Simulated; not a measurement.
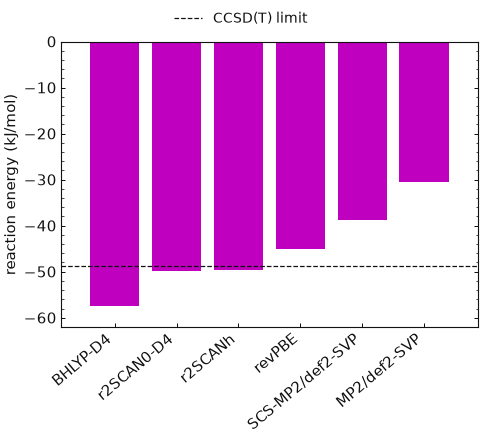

Electronic reaction energy of C₂H₇N (CNC) + CF₃ (F[C](F)F) [doublet] → C₂H₆N (C[N]C) [doublet] + CHF₃ (FC(F)F) (SMILES in brackets) at several levels (functionals in def2-TZVPP unless a basis is named), isolated molecules at PBE0-D4 triple-zeta geometries, minima by their frequencies, no zero-point or thermal terms. The line is frozen-core CCSD(T) at the basis limit (MP2 extrapolated from triple and quadruple zeta, plus CCSD(T) less MP2 in a smaller set). No dispersion term is added to r2SCANh and revPBE. The distance of SCS-MP2/def2-SVP and MP2/def2-SVP to the limit includes basis error.

Q: What do zero-point energy and temperature add?

A: Zero-point change −5.9 kJ/mol; at 298.15 K and 1 bar the CCSD(T) limit plus thermal terms gives an enthalpy of reaction of −53.7 and a free energy of −55.5 kJ/mol (harmonic PBE0-D4 modes, ideal gas).

Q: Give the values.

A:
| level | kJ/mol | less CCSD(T) limit |
| --- | --- | --- |
| BHLYP-D4 | −57.5 | −8.6 |
| r2SCAN0-D4 | −49.9 | −1.0 |
| r2SCANh | −49.5 | −0.7 |
| revPBE | −45.0 | 3.9 |
| SCS-MP2/def2-SVP | −38.9 | 10.0 |
| MP2/def2-SVP | −30.4 | 18.4 |
| CCSD(T) limit | −48.9 | 0.0 |
